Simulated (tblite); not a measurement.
# Run report: C4H10Cl2Si2, geometry relaxation (part 1 of 4)

C4H10Cl2Si2, computed with GFN2-xTB geometry optimisation, gas phase (tblite 0.8.0).

It belongs to a series of runs on one base structure; here: H on C replaced by CH2Cl.

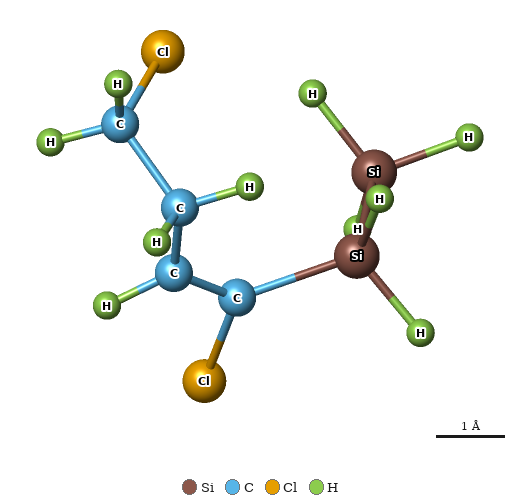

**Figure 1.** The structure as given in the input (ball-and-stick view, seen at a tilt). Bond lengths as drawn: C–C 1.34 to 1.53 Å, C–Cl 1.78 Å, C–H 1.09 to 1.10 Å, C–Si 1.88 Å, H–Si 1.48 to 1.50 Å and Si–Si 2.31 Å.

Input file:
```
{"job": {"kind": "relax", "xc": "GFN2-xTB", "basis": "xTB"}, "charge": 0, "multiplicity": 1}
Si    -2.877700    -0.873600     0.616400
Si    -1.619600     0.808800    -0.341200
C     -0.249700     0.044700    -1.370300
Cl    -0.748800    -0.809100    -2.847500
C      1.067500     0.089300    -1.131700
C      1.815400     0.756700    -0.015900
C      2.526300    -0.232800     0.905400
Cl     1.367700    -1.148200     1.901900
H     -3.527700    -1.712000    -0.428400
H     -3.973200    -0.283400     1.458200
H     -2.073600    -1.760100     1.486500
H     -1.053300     1.684200     0.729000
H     -2.471300     1.674300    -1.181700
H      1.729400    -0.408900    -1.857500
H      1.186000     1.436500     0.578100
H      2.580300     1.400500    -0.460300
H      3.187300     0.299600     1.603400
H      3.126200    -0.960200     0.344100
```

The first line tells a small driver script what to run in tblite; the rest is the geometry in Å.

Run on 1 CPU thread, shared host.

Launched with:
```bash
OMP_NUM_THREADS=1 python <driver script> task.json out
```

Output:
```
step      E/eV     max force
  0    -712.50117    1.032
  1    -712.54444    0.628
  2    -712.57258    0.435
  3    -712.59065    0.528
  4    -712.60703    0.319
  5    -712.61753    0.237
  6    -712.62447    0.217
  7    -712.63086    0.253
  8    -712.63598    0.169
  9    -712.63983    0.132
 10    -712.64333    0.128
 11    -712.64654    0.158
 12    -712.64898    0.172
 13    -712.65059    0.136
 14    -712.65161    0.073
 15    -712.65235    0.071
 16    -712.65308    0.077
 17    -712.65389    0.098
 18    -712.65473    0.083
 19    -712.65551    0.069
 20    -712.65621    0.085
 21    -712.65694    0.095
 22    -712.65774    0.089
 23    -712.65848    0.074
 24    -712.65906    0.056
 25    -712.65951    0.059
 26    -712.65998    0.082
 27    -712.66064    0.095
 28    -712.66147    0.082
 29    -712.66222    0.049
 30    -712.66272    0.045
 31    -712.66303    0.047
 32    -712.66330    0.055
 33    -712.66361    0.055
 34    -712.66398    0.053
 35    -712.66437    0.051
 36    -712.66471    0.043
 37    -712.66497    0.041
 38    -712.66522    0.045
 39    -712.66552    0.053
 40    -712.66588    0.052
 41    -712.66621    0.049
 42    -712.66643    0.030
 43    -712.66659    0.042
 44    -712.66676    0.056
 45    -712.66701    0.055
 46    -712.66728    0.037
 47    -712.66752    0.043
 48    -712.66773    0.038
 49    -712.66796    0.052
 50    -712.66829    0.058
 51    -712.66877    0.056
 52    -712.66937    0.060
 53    -712.67000    0.055
 54    -712.67057    0.055
 55    -712.67103    0.059
 56    -712.67143    0.051
 57    -712.67175    0.038
 58    -712.67196    0.032
 59    -712.67207    0.028
 60    -712.67216    0.023
 61    -712.67225    0.026
 62    -712.67235    0.031
 63    -712.67242    0.027
 64    -712.67248    0.031
 65    -712.67254    0.030
 66    -712.67263    0.028
 67    -712.67277    0.037
 68    -712.67294    0.032
 69    -712.67310    0.036
 70    -712.67324    0.026
 71    -712.67338    0.031
 72    -712.67353    0.028
 73    -712.67367    0.027
 74    -712.67379    0.032
 75    -712.67394    0.039
 76    -712.67413    0.046
 77    -712.67430    0.030
 78    -712.67441    0.024
 79    -712.67449    0.024
 80    -712.67459    0.033
 81    -712.67474    0.041
 82    -712.67490    0.036
 83    -712.67503    0.028
 84    -712.67512    0.024
 85    -712.67519    0.021
 86    -712.67525    0.018
 87    -712.67529    0.014
 88    -712.67532    0.011
 89    -712.67534    0.012
 90    -712.67537    0.015
 91    -712.67541    0.016
 92    -712.67544    0.013
 93    -712.67546    0.009
```

Trajectory as extended XYZ (Å, eV, eV/Å), 45 of the 94 frames kept, from step=0 to step=93:
```
18
Properties=species:S:1:pos:R:3:forces:R:3 step=0 energy=-712.50117
Si   -2.8777   -0.8736    0.6164   -0.3890  -0.2210   0.1630
Si   -1.6196    0.8088   -0.3412   -0.5450   0.1980   0.5080
C    -0.2497    0.0447   -1.3703    1.0030   0.0940  -0.2250
Cl   -0.7488   -0.8091   -2.8475    0.0190   0.3300   0.6380
C     1.0675    0.0893   -1.1317   -0.1170  -0.3250  -0.5870
C     1.8154    0.7567   -0.0159   -0.2800   0.3440   0.1060
C     2.5263   -0.2328    0.9054    0.2980   0.1170   0.0050
Cl    1.3677   -1.1482    1.9019   -0.0640   0.0010  -0.0860
H    -3.5277   -1.7120   -0.4284    0.1420   0.1840   0.3490
H    -3.9732   -0.2834    1.4582    0.4140  -0.2710  -0.3260
H    -2.0736   -1.7601    1.4865   -0.2090   0.1420  -0.1640
H    -1.0533    1.6842    0.7290   -0.0330  -0.1540  -0.4110
H    -2.4713    1.6743   -1.1817    0.2790  -0.0480  -0.0290
H     1.7294   -0.4089   -1.8575   -0.2090   0.1380   0.3890
H     1.1860    1.4365    0.5781   -0.0420  -0.4210  -0.1400
H     2.5803    1.4005   -0.4603    0.1330  -0.1190  -0.1030
H     3.1873    0.2996    1.6034   -0.1830  -0.0970  -0.1370
H     3.1262   -0.9602    0.3441   -0.2180   0.1090   0.0490
18
Properties=species:S:1:pos:R:3:forces:R:3 step=2 energy=-712.57258
Si   -2.8908   -0.8816    0.6221    0.0270  -0.0530   0.0000
Si   -1.6364    0.8120   -0.3250   -0.0160  -0.2460  -0.0040
C    -0.2310    0.0517   -1.3767    0.0290   0.3500   0.2560
Cl   -0.7489   -0.7966   -2.8234   -0.0900   0.1460   0.2930
C     1.0776    0.0825   -1.1438   -0.1580   0.2260   0.2680
C     1.8085    0.7636   -0.0172    0.2170  -0.1470  -0.1700
C     2.5324   -0.2275    0.9037   -0.2170   0.0770  -0.1060
Cl    1.3656   -1.1478    1.8980   -0.0140   0.0370  -0.1050
H    -3.5228   -1.7056   -0.4154   -0.0110  -0.0060   0.1100
H    -3.9583   -0.2937    1.4464    0.0560  -0.0980  -0.0550
H    -2.0817   -1.7550    1.4804   -0.1000   0.0190  -0.0410
H    -1.0541    1.6793    0.7137    0.0430   0.0220  -0.1610
H    -2.4604    1.6730   -1.1836    0.1760   0.0170  -0.0840
H     1.7255   -0.4064   -1.8460    0.3310  -0.2310  -0.1620
H     1.1811    1.4224    0.5747   -0.2530  -0.1270   0.0140
H     2.5846    1.3956   -0.4642    0.0310  -0.0550  -0.0430
H     3.1820    0.2973    1.5999    0.0220   0.0660   0.0550
H     3.1184   -0.9568    0.3449   -0.0720   0.0030  -0.0640
18
Properties=species:S:1:pos:R:3:forces:R:3 step=4 energy=-712.60703
Si   -2.8958   -0.8892    0.6247    0.2040   0.0480  -0.0980
Si   -1.6475    0.8002   -0.3161    0.1210  -0.0940  -0.1560
C    -0.2233    0.0767   -1.3657   -0.0520   0.1880   0.2530
Cl   -0.7549   -0.7803   -2.7911   -0.1540   0.0550   0.0930
C     1.0846    0.0872   -1.1412    0.0320   0.0120  -0.0350
C     1.8132    0.7632   -0.0240    0.0580   0.0440   0.0660
C     2.5264   -0.2210    0.8979   -0.0030  -0.0630   0.0560
Cl    1.3628   -1.1453    1.8892   -0.0650   0.0330  -0.0790
H    -3.5215   -1.7034   -0.4021   -0.1330  -0.1720  -0.1110
H    -3.9477   -0.3049    1.4374   -0.2050   0.0550   0.1490
H    -2.0918   -1.7518    1.4752    0.0550  -0.1350   0.1100
H    -1.0518    1.6780    0.6950    0.0550   0.0880  -0.0090
H    -2.4427    1.6729   -1.1899    0.1210  -0.0080  -0.0730
H     1.7384   -0.4158   -1.8443    0.0640  -0.0740   0.0120
H     1.1651    1.4046    0.5715   -0.0960  -0.0670  -0.0770
H     2.5899    1.3902   -0.4696    0.0480   0.0640  -0.0150
H     3.1788    0.2992    1.5998   -0.0290   0.0350  -0.0130
H     3.1091   -0.9542    0.3417   -0.0190  -0.0080  -0.0720
18
Properties=species:S:1:pos:R:3:forces:R:3 step=6 energy=-712.62447
Si   -2.8899   -0.8920    0.6217   -0.0350  -0.0350  -0.0010
Si   -1.6481    0.7912   -0.3177    0.0710   0.1940   0.0050
C    -0.2187    0.0996   -1.3481    0.1640  -0.1210  -0.0750
Cl   -0.7678   -0.7665   -2.7654   -0.1580   0.0490   0.0570
C     1.0919    0.0906   -1.1417    0.0820  -0.0320  -0.0510
C     1.8187    0.7654   -0.0251   -0.0030   0.0450   0.0330
C     2.5237   -0.2205    0.8973    0.0780  -0.0410   0.0290
Cl    1.3567   -1.1421    1.8796   -0.1020   0.0050  -0.0370
H    -3.5279   -1.7116   -0.3998   -0.0800  -0.1200  -0.0650
H    -3.9515   -0.3093    1.4393   -0.0730   0.0100   0.0540
H    -2.0947   -1.7578    1.4785    0.0630  -0.1220   0.0940
H    -1.0477    1.6819    0.6827    0.0150   0.0680   0.0190
H    -2.4249    1.6721   -1.1981    0.0750  -0.0160  -0.0810
H     1.7480   -0.4249   -1.8415   -0.1050   0.0170   0.0780
H     1.1503    1.3904    0.5650    0.0000   0.0200  -0.0710
H     2.5958    1.3910   -0.4732    0.0130   0.0970   0.0590
H     3.1752    0.3020    1.5990   -0.0200  -0.0080  -0.0080
H     3.1023   -0.9530    0.3357    0.0160  -0.0100  -0.0380
18
Properties=species:S:1:pos:R:3:forces:R:3 step=8 energy=-712.63598
Si   -2.8880   -0.8969    0.6197   -0.1160  -0.0910   0.0590
Si   -1.6422    0.7965   -0.3189    0.0240   0.0830   0.0980
C    -0.2075    0.1079   -1.3398    0.0350  -0.1340  -0.0960
Cl   -0.7886   -0.7540   -2.7442   -0.1100   0.0040  -0.0070
C     1.1026    0.0924   -1.1426    0.0270  -0.0100   0.0200
C     1.8241    0.7685   -0.0247    0.0200  -0.0010  -0.0260
C     2.5250   -0.2225    0.8978   -0.0030   0.0320  -0.0450
Cl    1.3453   -1.1394    1.8699   -0.0640   0.0060  -0.0370
H    -3.5378   -1.7255   -0.4023    0.0220   0.0000   0.0630
H    -3.9590   -0.3120    1.4442    0.0800  -0.0610  -0.0620
H    -2.0929   -1.7701    1.4867   -0.0340   0.0000  -0.0310
H    -1.0435    1.6905    0.6764    0.0100   0.0950   0.0650
H    -2.4073    1.6710   -1.2104    0.0310   0.0150  -0.1050
H     1.7499   -0.4318   -1.8363   -0.0020  -0.0330  -0.0260
H     1.1395    1.3828    0.5560    0.0480   0.0690  -0.0180
H     2.6003    1.3986   -0.4708   -0.0170   0.0800   0.1040
H     3.1721    0.3036    1.5988    0.0190  -0.0460   0.0320
H     3.0992   -0.9532    0.3289    0.0310  -0.0080   0.0130
18
Properties=species:S:1:pos:R:3:forces:R:3 step=11 energy=-712.64654
Si   -2.8939   -0.9087    0.6221    0.1030   0.0610  -0.0450
Si   -1.6334    0.8071   -0.3106   -0.0280  -0.0840   0.0300
C    -0.1982    0.1021   -1.3374   -0.1100   0.0360   0.1070
Cl   -0.8211   -0.7444   -2.7288   -0.0120  -0.0420  -0.0270
C     1.1129    0.0907   -1.1449   -0.0630  -0.0270  -0.0530
C     1.8300    0.7726   -0.0265   -0.0190   0.0030  -0.0370
C     2.5259   -0.2218    0.8946   -0.0360   0.0090   0.0000
Cl    1.3279   -1.1353    1.8550    0.0060   0.0250  -0.0630
H    -3.5446   -1.7394   -0.3976    0.0350   0.0150   0.0560
H    -3.9590   -0.3209    1.4432    0.0140  -0.0300  -0.0130
H    -2.0957   -1.7817    1.4903   -0.0530   0.0250  -0.0570
H    -1.0385    1.7120    0.6809   -0.0240   0.0570   0.0330
H    -2.3863    1.6706   -1.2339    0.0730  -0.0430   0.0010
H     1.7532   -0.4427   -1.8359    0.0660  -0.0280  -0.0510
H     1.1372    1.3853    0.5459    0.0410   0.0350   0.0260
H     2.6031    1.4168   -0.4558    0.0070   0.0310   0.0240
H     3.1714    0.2979    1.6025    0.0010  -0.0600   0.0250
H     3.1002   -0.9538    0.3251    0.0000   0.0170   0.0430
18
Properties=species:S:1:pos:R:3:forces:R:3 step=13 energy=-712.65059
Si   -2.8914   -0.9102    0.6210    0.0880   0.0910  -0.0500
Si   -1.6323    0.8075   -0.3032    0.0050   0.0130   0.0100
C    -0.2004    0.0999   -1.3317   -0.0120  -0.0080   0.0340
Cl   -0.8351   -0.7433   -2.7240    0.0180  -0.0220   0.0300
C     1.1132    0.0881   -1.1493   -0.0190   0.0070  -0.0260
C     1.8309    0.7745   -0.0301   -0.0180   0.0130  -0.0090
C     2.5241   -0.2203    0.8927   -0.0070  -0.0060   0.0070
Cl    1.3208   -1.1321    1.8447   -0.0170   0.0020  -0.0380
H    -3.5441   -1.7432   -0.3908    0.0160  -0.0090  -0.0030
H    -3.9563   -0.3274    1.4405   -0.0280   0.0030   0.0210
H    -2.1008   -1.7842    1.4871    0.0070  -0.0210  -0.0060
H    -1.0386    1.7246    0.6849   -0.0580  -0.0040  -0.0160
H    -2.3727    1.6675   -1.2437    0.0700  -0.0610   0.0450
H     1.7579   -0.4485   -1.8389   -0.0300   0.0340   0.0050
H     1.1398    1.3891    0.5437    0.0150  -0.0010   0.0110
H     2.6044    1.4262   -0.4475    0.0010  -0.0140  -0.0390
H     3.1712    0.2910    1.6060   -0.0240  -0.0260   0.0090
H     3.1008   -0.9529    0.3269   -0.0060   0.0080   0.0160
18
Properties=species:S:1:pos:R:3:forces:R:3 step=15 energy=-712.65235
Si   -2.8858   -0.9057    0.6181   -0.0210   0.0050   0.0190
Si   -1.6314    0.8078   -0.2996    0.0520   0.0350   0.0050
C    -0.2023    0.0989   -1.3275    0.0340  -0.0390  -0.0230
Cl   -0.8389   -0.7444   -2.7202    0.0120  -0.0180   0.0430
C     1.1120    0.0881   -1.1517    0.0140   0.0340   0.0290
C     1.8305    0.7757   -0.0323    0.0100   0.0070   0.0090
C     2.5224   -0.2197    0.8920   -0.0010  -0.0020  -0.0100
Cl    1.3171   -1.1309    1.8385   -0.0430  -0.0170  -0.0170
H    -3.5424   -1.7445   -0.3879    0.0270   0.0100  -0.0080
H    -3.9562   -0.3300    1.4402    0.0060   0.0000  -0.0040
H    -2.1027   -1.7858    1.4850    0.0210  -0.0120  -0.0050
H    -1.0424    1.7290    0.6855   -0.0430   0.0040   0.0030
H    -2.3636    1.6628   -1.2447    0.0220  -0.0170   0.0040
H     1.7583   -0.4486   -1.8402   -0.0550   0.0440   0.0050
H     1.1415    1.3904    0.5438   -0.0010  -0.0020   0.0000
H     2.6049    1.4285   -0.4472   -0.0070  -0.0280  -0.0510
H     3.1696    0.2869    1.6080   -0.0280   0.0030   0.0090
H     3.1006   -0.9521    0.3286    0.0000  -0.0060  -0.0100
18
Properties=species:S:1:pos:R:3:forces:R:3 step=17 energy=-712.65389
Si   -2.8818   -0.9015    0.6167   -0.0530  -0.0620   0.0540
Si   -1.6260    0.8103   -0.2962    0.0300  -0.0290  -0.0010
C    -0.2017    0.0955   -1.3242    0.0110  -0.0010   0.0030
Cl   -0.8426   -0.7469   -2.7128    0.0080  -0.0360   0.0180
C     1.1123    0.0906   -1.1518    0.0130   0.0180   0.0350
C     1.8311    0.7776   -0.0335    0.0230   0.0000   0.0120
C     2.5207   -0.2197    0.8907   -0.0100  -0.0090  -0.0040
Cl    1.3096   -1.1310    1.8306   -0.0380  -0.0180  -0.0160
H    -3.5389   -1.7455   -0.3861    0.0370   0.0310  -0.0070
H    -3.9561   -0.3324    1.4400    0.0230   0.0030  -0.0140
H    -2.1027   -1.7888    1.4828    0.0150   0.0140  -0.0170
H    -1.0489    1.7346    0.6869   -0.0010   0.0400   0.0470
H    -2.3526    1.6573   -1.2464   -0.0240   0.0310  -0.0410
H     1.7548   -0.4458   -1.8413   -0.0040   0.0210  -0.0250
H     1.1427    1.3915    0.5435   -0.0050   0.0110   0.0010
H     2.6051    1.4290   -0.4506    0.0030  -0.0200  -0.0380
H     3.1657    0.2833    1.6108   -0.0250   0.0160   0.0120
H     3.1004   -0.9518    0.3291   -0.0010  -0.0090  -0.0190
18
Properties=species:S:1:pos:R:3:forces:R:3 step=19 energy=-712.65551
Si   -2.8801   -0.9005    0.6186    0.0010  -0.0410   0.0230
Si   -1.6184    0.8116   -0.2920   -0.0570  -0.0360   0.0130
C    -0.2002    0.0911   -1.3201   -0.0170   0.0380   0.0380
Cl   -0.8463   -0.7529   -2.7034    0.0140  -0.0460   0.0030
C     1.1133    0.0940   -1.1504    0.0010  -0.0240  -0.0110
C     1.8331    0.7800   -0.0339    0.0070  -0.0020  -0.0010
C     2.5183   -0.2205    0.8893   -0.0130  -0.0130   0.0130
Cl    1.2981   -1.1323    1.8200   -0.0130  -0.0080  -0.0280
H    -3.5323   -1.7448   -0.3849    0.0180   0.0200  -0.0310
H    -3.9549   -0.3347    1.4391   -0.0040   0.0190   0.0110
H    -2.1013   -1.7916    1.4794    0.0240   0.0080   0.0040
H    -1.0567    1.7442    0.6922    0.0190   0.0300   0.0400
H    -2.3414    1.6529   -1.2510   -0.0270   0.0300  -0.0310
H     1.7505   -0.4408   -1.8443    0.0520   0.0040  -0.0360
H     1.1445    1.3941    0.5432    0.0090   0.0170  -0.0020
H     2.6057    1.4285   -0.4569    0.0220  -0.0080  -0.0060
H     3.1592    0.2800    1.6148   -0.0230   0.0100   0.0100
H     3.1001   -0.9522    0.3285   -0.0120   0.0010  -0.0100
```

The GFN2-xTB geometry optimisation behind this (18 atoms in its input) took 1 s on one thread of Arm Neoverse V1, with a peak memory of 0.18 GiB. The machine was shared, so the time is rough.
